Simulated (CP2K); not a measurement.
**SiNH4Br (SMILES N[SiH2]Br): GFN0-xTB**

Wanted: a single-point energy of SiNH4Br. 

The calculation is run with CP2K 2026.2.

3 further runs of the same task are left out: 1 that didn't finish, 2 set aside as unsound or not needed.

## (1) The structure to begin with

SiNH4Br has 7 atoms, charge 0, and is taken as a singlet. SMILES: `N[SiH2]Br`. The coordinates come from a GFN2-xTB relaxation. This is one conformer, not always the lowest.

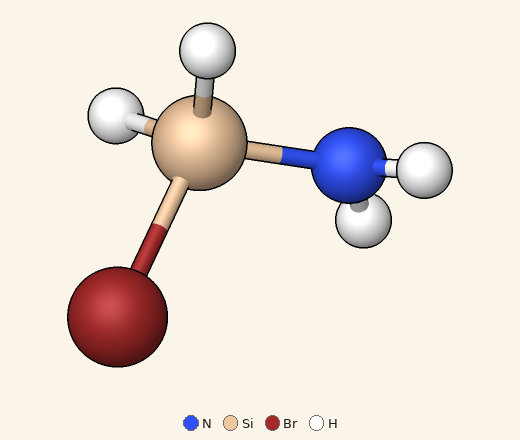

Viewed from a chosen angle; nitrogen blue, silicon light orange, bromine red, hydrogen white.

## (2) The energy at GFN0-xTB

File molecule.xyz:

```xyz
7

N     -0.980720    -0.395620    -0.306850
Si     0.534280    -0.005470     0.381290
Br     1.542950     1.717050    -0.627120
H     -1.036710    -0.809380    -1.222540
H     -1.787850     0.178730    -0.131980
H      0.303100     0.444260     1.740070
H      1.424950    -1.129580     0.167140
```

File run.inp:

```
&GLOBAL
   PROJECT run
   RUN_TYPE ENERGY
   PRINT_LEVEL MEDIUM
&END

&FORCE_EVAL
   METHOD Quickstep
   &DFT
      CHARGE 0
      MULTIPLICITY 1
      # Quickstep
      &QS
         METHOD XTB
         EPS_DEFAULT 1.0E-10
         &XTB
            GFN_TYPE 0
            CHECK_ATOMIC_CHARGES F
         &END
      &END
      # cluster boundary conditions
      &POISSON
         PERIODIC NONE
         POISSON_SOLVER ANALYTIC
      &END
      # SCF settings
      &SCF
         SCF_GUESS ATOMIC
         EPS_SCF 1.0E-07
         MAX_SCF 150
         ADDED_MOS 4
         &DIAGONALIZATION
            ALGORITHM STANDARD
         &END
         &MIXING
            METHOD DIRECT_P_MIXING
            ALPHA 0.4
         &END
         &SMEAR ON
            METHOD FERMI_DIRAC
            ELECTRONIC_TEMPERATURE [K] 300
         &END
      &END
      # extra output
      &PRINT
         &MOMENTS
            PERIODIC F
            REFERENCE COM
            MAX_MOMENT 1
         &END
         &MO ON
            ENERGIES T
            OCCUPATION_NUMBERS T
            NDIGITS 6
            &EACH
               QS_SCF 0
            &END
            ADD_LAST NUMERIC
         &END
         &HIRSHFELD OFF
         &END
      &END
   &END
   &SUBSYS
      # vacuum box
      &CELL
         ABC [angstrom] 13.3 12.8 13
         PERIODIC NONE
      &END
      &TOPOLOGY
         COORD_FILE_NAME molecule.xyz
         COORD_FILE_FORMAT XYZ
         &CENTER_COORDINATES
         &END
      &END
   &END
&END
```

On the command line:

```console
$ OMP_NUM_THREADS=1 cp2k.psmp -i run.inp > run.out 2>&1
```

The log of the run:

```text
CP2K| version string:                                       CP2K version 2026.2
[...]
 GLOBAL| Method name                                                        CP2K
[...]
 GLOBAL| Run type                                                         ENERGY
[...]
                             - Atoms:                                          7
[...]
                             - Spherical basis functions:                     30
[...]
 Number of electrons:                                                         20
[...]
  Fermi energy:                                                -0.27294608935114
[...]
 TB_DIPOLE| Moment [Debye]         -0.90441543      -1.39763631       0.78807348
 TB_DIPOLE| Derivative [a.u.]       0.00000000       0.00000000       0.00000000
[...]
 ENERGY| Total FORCE_EVAL ( QS ) energy [hartree]            -10.666998783932542
[...]
```

Wall time 0.26 s (1 thread of Arm Neoverse V1, shared host).

## (3) Outcome

At GFN0-xTB:

```
                                 quantity         value
                             total energy  -10.66700 Eh
dipole moment (from atomic charges alone)        1.84 D
                              HOMO energy     -11.58 eV
                              LUMO energy      -6.53 eV
                            HOMO–LUMO gap       5.05 eV
                        dispersion energy  -4.40 kJ/mol
```

In words: The dipole comes from point charges on the atoms alone, without atomic dipoles, so it is partial.
